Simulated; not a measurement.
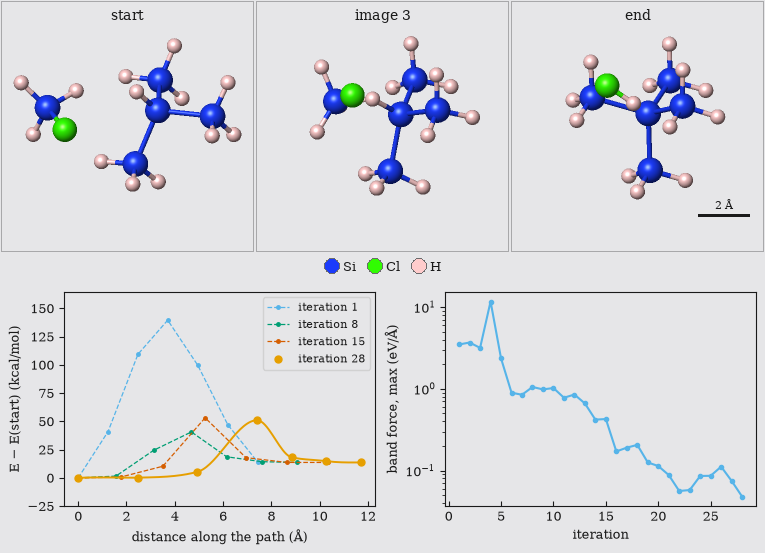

NEB run on Si₅H₁₃Cl, made up at the start of SiH3Cl and Si4H10. Images are numbered from 0 (start) to 6 (end). The plot follows the band through its iterations. The picture is a ball-and-stick view, seen from a free direction.

All numbers below come from an electronic-structure code, RKS PBE0-D4/def2-SVP. Run with 5 movable images; climbing image.

### How did the profile develop, and is the result final?

The run is converged, with reservations. The band converged in 28 iterations. The largest component of the band force went from 3.5 to 0.048 eV/Å. The climbing image converged on the top of the path. The largest force component is 0.26 eV/Å at the start and 0.18 eV/Å at the end; unless such forces sit on atoms held in place, that end is no minimum, and the barrier measured from it can be far off. The first iteration put the highest image at 139.6 kcal/mol. Forward barrier 51.1 kcal/mol, backward barrier 37.3 kcal/mol, with image 3 at the top; the reaction energy is +13.7 kcal/mol.

Limits of the set-up: the start holds two separate molecules, 2.8 Å apart at their closest, whose relative position is a soft coordinate.

The run took about 250 s of wall time on a shared GPU.

Hardware used: one NVIDIA H100 GPU, with 4 threads of AMD EPYC 7R13. The host and GPU were shared, and the program was a development build.
